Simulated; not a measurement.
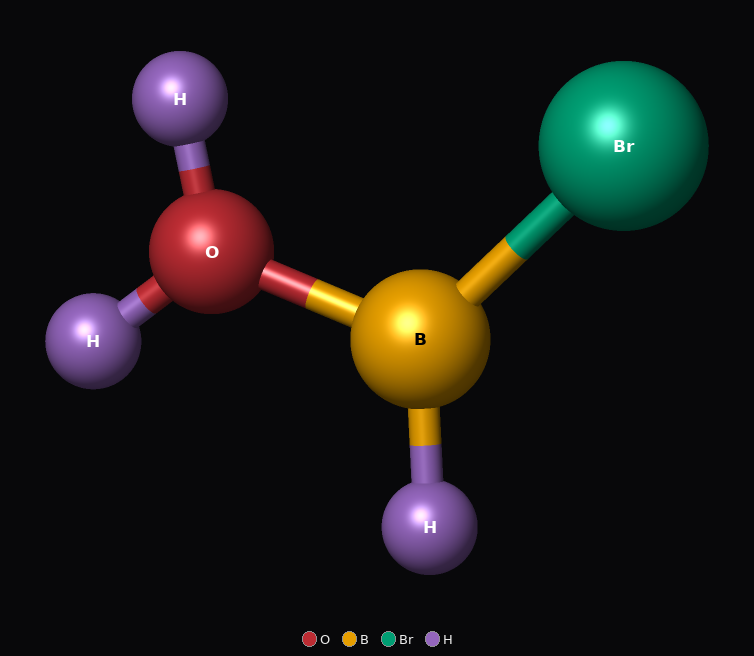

The species has charge +1 and is a spin singlet. Computed geometry: PBE0-D4/def2-TZVP optimisation. No frequency run is at hand to confirm it as a minimum. Level of theory: RKS PBE0-D4/def2-TZVPP.

What does the calculation give?

The species is BBrH3O(+).
- HOMO energy (Kohn–Sham orbital): −14.16 eV
- LUMO energy (Kohn–Sham orbital): −7.03 eV
- HOMO–LUMO gap: 7.13 eV

Time and hardware: the PBE0-D4/def2-TZVPP run behind this (6 atoms in its input) took 1.5 s on 2 threads of Arm Neoverse V2. The host was shared, and the program was a development build.
